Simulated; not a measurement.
# Simulated STM of Ag(100)-(3x1)-P, top site, part 3 of 3

What would an STM show on Ag(100)-(3x1)-P, top site at several biases?

Plane-wave DFT, PBEsol, built-in PAW (the session's first sound run).

So far, work function, upper face (eV): step 2 (relaxation, PBEsol) 5.20; step 3 (band densities for the images, PBEsol) 5.20; step 4 (another functional: hamiltonian.xc = "pbe") 5.15.

### 5. Another functional: hamiltonian.xc = "lda"

This step: plane-wave DFT, LDA, built-in PAW; Tersoff-Hamann images, but for the change named below.

The geometry is kept and the functional is LDA; other changes against the main runs: but for the change named below files.

The input, input.yaml:

```yaml
crystal:
  lattice:
    - [8.6762002052, 0.0, 0.0]
    - [0.0, 2.8920667351, 0.0]
    - [0.0, 0.0, 25.7049058349]
  atoms:
    - { symbol: Ag, position: [0.16666667, 0.5, 0.3306761773] }
    - { symbol: Ag, position: [0.5, 0.5, 0.3306761773] }
    - { symbol: Ag, position: [0.83333333, 0.5, 0.3306761773] }
    - { symbol: Ag, position: [0.0, 0.0, 0.4102329753] }
    - { symbol: Ag, position: [0.33333333, 0.0, 0.4102329753] }
    - { symbol: Ag, position: [0.66666667, 0.0, 0.4102329753] }
    - { symbol: Ag, position: [0.168408363, 0.5, 0.4869063635] }
    - { symbol: Ag, position: [0.5, 0.5, 0.490775719] }
    - { symbol: Ag, position: [0.831591637, 0.5, 0.4869063635] }
    - { symbol: Ag, position: [0.0, 0.0, 0.562605337] }
    - { symbol: Ag, position: [0.3299428732, 0.0, 0.5671932266] }
    - { symbol: Ag, position: [0.6700571268, 0.0, 0.5671932266] }
    - { symbol: P, position: [0.0, 0.0, 0.6527061364] }
kpoints:
  mp_grid: { grid: [8, 20, 1] }
hamiltonian:
  xc: lda
scf:
  occupations: { method: fermi_dirac, width: 0.05 }
  convergence: { dr2_threshold: 1.0e-09 }
  n_extra_bands: 26
efield:
  axis: 3
  dipole_correction: true
  ramp_position: 0.97
  ramp_width: 0.06
output:
  band_densities: [{ e_range: [-0.7, 0] }, { e_range: [0, 0.7] }]
  write_potential: true
  write_density: true
  volumetric_format: npy
```

Launch:

```bash
$ dft run input.yaml --threads 4 --pin off --max-ram 12288MiB --backend cpu --events-out ev --progress --plain --runs-dir out
```

Numbers of over 12 decimals in the logs are rounded to 6 here.

What it wrote:

```text
[...]
Crystal: 13 atoms, lattice volume = 644.991 Å³
Basis set: ecut = 420 eV, 12637 PW (Γ)
Bands: 143, of which v1, the nominal top of the filled ones, is band 117 counted from 1 (116 counted from 0)
Symmetry: 4 space group operations
[...]
k-points: 55 of 160
[...]
SCF iter   1: F=—  HF=-90218.194332 eV  |F-HF|=—  |Δ(HF+E_count)|=         —  Δρ=7.80e-3  dr2=1.06e0  ethr=1.77e-3  p=-0.130 e·Å  D=-3.63e-2 V/Å  ΔV_dip=0.93 eV  dr2_dipole=3.67e-1  V_vac-E_F(+/−)=5.43/4.49 eV  ⟨swp⟩=7.7  Hψ=33944  notcnv=0  defer=624
[...]
SCF iter  11: F=-90218.079016 eV  HF=-90218.079016 eV  |F-HF|=3.35e-10  |Δ(HF+E_count)|=   2.78e-9  Δρ=2.84e-7  dr2=6.12e-10  ethr=1.00e-12  p=-0.093 e·Å  D=-2.60e-2 V/Å  ΔV_dip=0.67 eV  dr2_dipole=7.58e-11  V_vac-E_F(+/−)=5.38/4.71 eV  ⟨swp⟩=17.5  Hψ=40983  notcnv=0
SCF 1 converged in 11 iterations: F = -90218.079016 eV  dr2 = 6.12e-10
[...]
SCF converged after 11 iterations
Free energy (F): -90218.079016 eV
[...]
Internal energy: -90218.046291 eV  (E = F + TS)
E sigma→0 (E₀):  -90218.062654 eV
Entropy (-TS):   -0.032725 eV (-2.517 meV/atom)
Fermi energy:    2.293336 eV
Dipole field:    D = -0.026036 V/Å  (p = -0.092804 e·Å, saw-weighted, corrected)
Work function:   Φ+ = 5.3776 eV   Φ− = 4.7083 eV
[...]
--- Band table (eV; the first three rows and the last of 55) ---
  k-point 0: bands = [... 113 lower, -0.5057, -0.4639, -0.2453, 0.9419, 1.0649, 2.0784, 2.4747, 3.1332, ... 22 higher]
  k-point 1: bands = [... 113 lower, -0.3918, -0.2953, -0.0841, 1.0284, 1.1317, 2.1554, 2.5338, 3.2155, ... 22 higher]
  k-point 2: bands = [... 113 lower, -0.1807, 0.0105, 0.2115, 1.2571, 1.3100, 2.3720, 2.7048, 3.4435, ... 22 higher]
  k-point 54: bands = [... 113 lower, 2.4198, 2.6562, 2.8216, 3.3950, 3.4133, 3.4426, 3.4543, 4.5915, ... 22 higher]
--- Band densities, each state counted as filled ---
  window                                       electrons  max residual (eV)  cut levels
  e_range: [-0.7, 0]                            3.087500             3.8e-6           0
  e_range: [0, 0.7]                             3.425000             4.7e-4           0
```

It took 4.3 min on 4 threads of Arm Neoverse V1, shared host; peak memory 5.3 GiB.

This step gave:

```yaml
energy_at_zero_smearing: -90218.0627 eV
work_function_upper_face: 5.378 eV
work_function_lower_face: 4.708 eV
dipole_along_the_normal: -0.09280 e·Å
decay_constant_at_minus_0p7_v: 1.350 Å⁻¹
decay_constant_at_plus_0p7_v: 1.335 Å⁻¹
step_between_the_vacuum_levels: 0.6693 eV
```

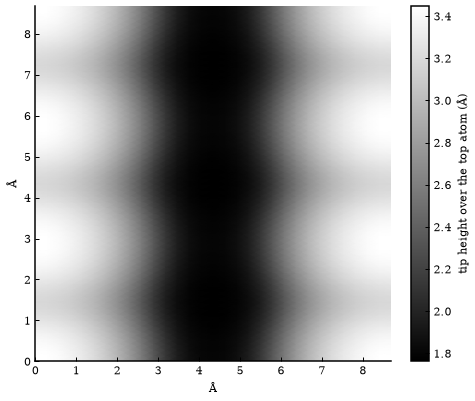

Tip height over the top atom over a1 and a2. Constant current at the density 4.420e-05 e/Å^3, sample bias +0.7 V. The cell is repeated, with its origin at the lower left corner.

The work function comes to 5.38 eV, +0.18 eV from the first level.

### 6. The same run with other settings

This step: plane-wave DFT, PBEsol, built-in PAW; Tersoff-Hamann images.

A run with a changed input: it repeats the earlier run that gave the images with kpoints.mp_grid.grid from [8, 20, 1] to [2, 5, 1]; its output block differs too.

input.yaml: that of step 5 with these lines changed.

```diff
@@ -20,5 +20,5 @@
 kpoints:
-  mp_grid: { grid: [8, 20, 1] }
+  mp_grid: { grid: [2, 5, 1] }
 hamiltonian:
-  xc: lda
+  xc: pbesol
 scf:
```

What it wrote:

```text
[...]
Crystal: 13 atoms, lattice volume = 644.991 Å³
Basis set: ecut = 420 eV, 12637 PW (Γ)
Bands: 143, of which v1, the nominal top of the filled ones, is band 117 counted from 1 (116 counted from 0)
Symmetry: 4 space group operations
[...]
k-points: 6 of 10
[...]
SCF iter   1: F=—  HF=-91002.357152 eV  |F-HF|=—  |Δ(HF+E_count)|=         —  Δρ=6.22e-3  dr2=1.33e0  ethr=1.77e-3  p=-0.130 e·Å  D=-3.63e-2 V/Å  ΔV_dip=0.93 eV  dr2_dipole=5.04e-1  V_vac-E_F(+/−)=5.15/4.22 eV  ⟨swp⟩=7.7  Hψ=3686  notcnv=0  defer=53
[...]
SCF iter  11: F=-91002.255597 eV  HF=-91002.255597 eV  |F-HF|=5.21e-9  |Δ(HF+E_count)|=   8.18e-9  Δρ=3.42e-7  dr2=9.62e-10  ethr=1.00e-12  p=-0.099 e·Å  D=-2.78e-2 V/Å  ΔV_dip=0.72 eV  dr2_dipole=2.73e-11  V_vac-E_F(+/−)=5.10/4.38 eV  ⟨swp⟩=15.7  Hψ=5103  notcnv=0
SCF 1 converged in 11 iterations: F = -91002.255597 eV  dr2 = 9.62e-10
[...]
SCF converged after 11 iterations
Free energy (F): -91002.255597 eV
[...]
Internal energy: -91002.222131 eV  (E = F + TS)
E sigma→0 (E₀):  -91002.238864 eV
Entropy (-TS):   -0.033466 eV (-2.574 meV/atom)
Fermi energy:    2.585142 eV
Dipole field:    D = -0.027852 V/Å  (p = -0.099277 e·Å, saw-weighted, corrected)
Work function:   Φ+ = 5.1007 eV   Φ− = 4.3848 eV
[...]
--- Band table (eV; the first three rows and the last of 6) ---
  k-point 0: bands = [... 113 lower, -0.2664, -0.2399, 0.0041, 1.1638, 1.2231, 2.3328, 2.6843, 3.3952, ... 22 higher]
  k-point 1: bands = [... 113 lower, 0.6054, 0.9541, 1.1958, 2.0227, 2.1770, 3.3598, 3.5248, 3.5565, ... 22 higher]
  k-point 2: bands = [... 113 lower, 1.9065, 2.3212, 2.7161, 3.2239, 3.8553, 3.9582, 4.3344, 5.6832, ... 22 higher]
  k-point 5: bands = [... 113 lower, 1.8413, 2.6680, 2.6901, 3.8799, 4.2760, 4.4614, 4.4944, 4.8994, ... 22 higher]
--- Band densities, each state counted as filled ---
  window                                       electrons  max residual (eV)  cut levels
  e_range: [-0.7, 0]                            2.800000             2.3e-6           0
  e_range: [0, 0.7]                             3.400000             6.7e-5           0
```

Wall time 25 s (4 threads); peak memory 2 GiB; 99 s of CPU time.

```
                      quantity  this run  earlier run  difference
work function, upper face (eV)     5.101        5.195      -0.094
work function, lower face (eV)     4.385        4.411      -0.026
 dipole along the normal (e·Å)  -0.09928      -0.1088      0.0095
decay constant at -0.7 V (Å⁻¹)     1.334        1.328      0.0056
decay constant at +0.7 V (Å⁻¹)     1.312        1.311      9.1e-4
```

What moves beyond 0.01 in its unit (for the dipole 0.5 % and 5e-5 e·Å): dipole along the normal (+0.00948 e·Å), work function, upper face (-0.0944 eV) and work function, lower face (-0.026 eV).

The change shows in the results, which are not taken further.

### 7. A changed input

Another changed input: it repeats the earlier run that gave the images with crystal.symmetry to detect: false and basis.ecutwfc to 350 eV; its output block differs too.

input.yaml: that of step 6 with these lines changed.

```diff
@@ -19,4 +19,5 @@
     - { symbol: P, position: [0.0, 0.0, 0.6527061364] }
+  symmetry: { detect: false }
 kpoints:
-  mp_grid: { grid: [2, 5, 1] }
+  mp_grid: { grid: [8, 20, 1] }
 hamiltonian:
@@ -37 +38,3 @@
   volumetric_format: npy
+basis:
+  ecutwfc: "350 eV"
```

What it wrote:

```text
Warning: basis.ecutwfc = 350 eV is below the records' recommended 420 eV, and the density's cutoff is lower with it unless basis.ecutrho_ratio is high enough to keep the records' density cutoff: compare with a run at a higher cutoff
[...]
Crystal: 13 atoms, lattice volume = 644.991 Å³
Basis set: ecut = 350 eV, 9625 PW (Γ)
Bands: 143, of which v1, the nominal top of the filled ones, is band 117 counted from 1 (116 counted from 0)
Symmetry: 1 space group operations
k-points: 82 of 160 (time reversal used)
[...]
SCF iter   1: F=—  HF=-91002.090109 eV  |F-HF|=—  |Δ(HF+E_count)|=         —  Δρ=5.64e-3  dr2=6.09e-1  ethr=1.77e-3  p=-0.130 e·Å  D=-3.63e-2 V/Å  ΔV_dip=0.93 eV  dr2_dipole=2.02e-1  V_vac-E_F(+/−)=5.22/4.29 eV  ⟨swp⟩=7.6  Hψ=50579  notcnv=0  defer=905
[...]
SCF iter  11: F=-91002.033977 eV  HF=-91002.033977 eV  |F-HF|=1.14e-9  |Δ(HF+E_count)|=   3.11e-9  Δρ=2.20e-7  dr2=5.29e-10  ethr=1.00e-12  p=-0.109 e·Å  D=-3.05e-2 V/Å  ΔV_dip=0.79 eV  dr2_dipole=1.13e-10  V_vac-E_F(+/−)=5.20/4.41 eV  ⟨swp⟩=16.8  Hψ=58915  notcnv=0
SCF 1 converged in 11 iterations: F = -91002.033977 eV  dr2 = 5.29e-10
[...]
SCF converged after 11 iterations
Free energy (F): -91002.033977 eV
[...]
Internal energy: -91002.001403 eV  (E = F + TS)
E sigma→0 (E₀):  -91002.017690 eV
Entropy (-TS):   -0.032574 eV (-2.506 meV/atom)
Fermi energy:    2.525794 eV
Dipole field:    D = -0.030553 V/Å  (p = -0.108904 e·Å, saw-weighted, corrected)
Work function:   Φ+ = 5.1959 eV   Φ− = 4.4105 eV
[...]
--- Band table (eV; the first three rows and the last of 82) ---
  k-point 0: bands = [... 113 lower, -0.2960, -0.2422, -0.0097, 1.1716, 1.2862, 2.3253, 2.7107, 3.3705, ... 22 higher]
  k-point 1: bands = [... 113 lower, -0.1665, -0.0707, 0.1489, 1.2583, 1.3529, 2.4023, 2.7706, 3.4532, ... 22 higher]
  k-point 2: bands = [... 113 lower, 0.0473, 0.2372, 0.4452, 1.4879, 1.5314, 2.6191, 2.9437, 3.6824, ... 22 higher]
  k-point 81: bands = [... 113 lower, 2.6511, 2.8877, 3.0446, 3.6219, 3.6301, 3.6566, 3.6835, 4.8282, ... 22 higher]
--- Band densities, each state counted as filled ---
  window                                       electrons  max residual (eV)  cut levels
  e_range: [-0.7, 0]                            3.137500             3.4e-6           0
  e_range: [0, 0.7]                             3.400000             5.0e-4           0
```

Elapsed: 5.2 min, on 4 threads; peak memory 5.6 GiB.

```csv
quantity,this run,earlier run,difference
"work function, upper face (eV)",5.196,5.195,7.9e-4
"work function, lower face (eV)",4.411,4.411,-3.0e-4
dipole along the normal (e·Å),-0.1089,-0.1088,-1.5e-4
decay constant at -0.7 V (Å⁻¹),1.328,1.328,-1.7e-4
decay constant at +0.7 V (Å⁻¹),1.311,1.311,-2.1e-4
"corrugation at +0.7 V, setpoint from 3 Å (Å)",1.697,1.694,0.0022
```

Nothing in the table moves by 0.01 in its unit (for the dipole 0.5 % and 5e-5 e·Å).

The change did no harm here.

### 8. Summary of results

| Item | Value |
| --- | --- |
| work function | 5.20 eV |
| filled states, sample bias -0.2 V, setpoint the mean density at 4.5 Å | corrugation 1.5 Å, highest over P |
| filled states, sample bias -0.7 V, setpoint the mean density at 4.5 Å | corrugation 1.8 Å, highest over P |
| filled states, sample bias -1.5 V, setpoint the mean density at 4.5 Å | corrugation 1.7 Å, highest over P |
| empty states, sample bias +0.2 V, setpoint the mean density at 4.5 Å | corrugation 2.0 Å, highest over P |
| empty states, sample bias +0.7 V, setpoint the mean density at 3 Å | corrugation 1.7 Å, highest over P |
| empty states, sample bias +0.7 V, setpoint the mean density at 4.5 Å | corrugation 1.1 Å, highest over P |
| empty states, sample bias +1.5 V, setpoint the mean density at 3 Å | corrugation 1.7 Å, highest over P |
| empty states, sample bias +1.5 V, setpoint the mean density at 4.5 Å | corrugation 1.2 Å, highest over P |

In words: The bright spots lie over P in the filled states and over P in the empty states, with corrugations from 1.1 to 2.0 Å. Between 3 and 5 Å the density falls as exp(−2κz) with κ from 1.21 to 1.36 Å⁻¹, so the current drops by a factor of 11 to 15 per ångström. The Tersoff-Hamann model takes an s-wave tip and leaves out forces between tip and sample. The in-plane cell was held at the value typed in, not relaxed. Spin-orbit coupling is left out, which matters for the bands of elements this heavy.

[Logs are printed without paths, hosts, clocks, repeated set-up lines and the standing remarks that a program may print on its own settings, such as how far it seeks lower states.]

[Hosts, paths, dates, database ids (printed as entryN), source tags and the programs' standing remarks are cut or masked in the printed files.]
